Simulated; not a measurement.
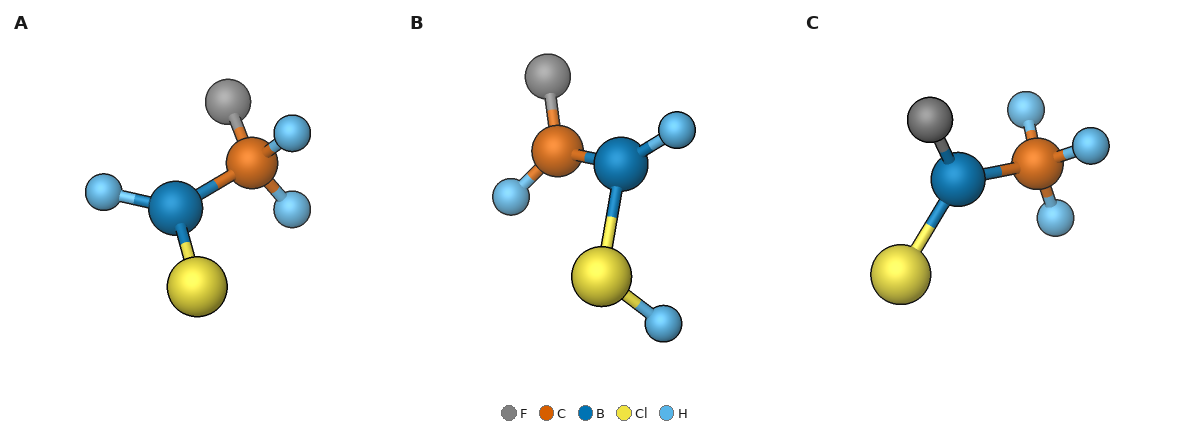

3 stationary structures of one formula. Geometries: PBE0-D4/def2-TZVP. Electronic energies: RHF-CCSD(T) (frozen core)/def2-TZVPP, without zero-point energy. No frequency run is at hand to confirm each as a minimum. Each is one conformer, not always the lowest.

Rank them by energy, lowest first.

Answer. C is lowest; A lies 60.7 kcal/mol above it (Cs), B lies 132.6 kcal/mol above it (C1).

Cost: 3 timed runs behind this (CCSD(T)/def2-TZVPP; inputs of 7 atoms) took 48 to 53 s of wall time each, on 2 threads of Arm Neoverse V2. The hosts were shared with other jobs. The program was a development build.
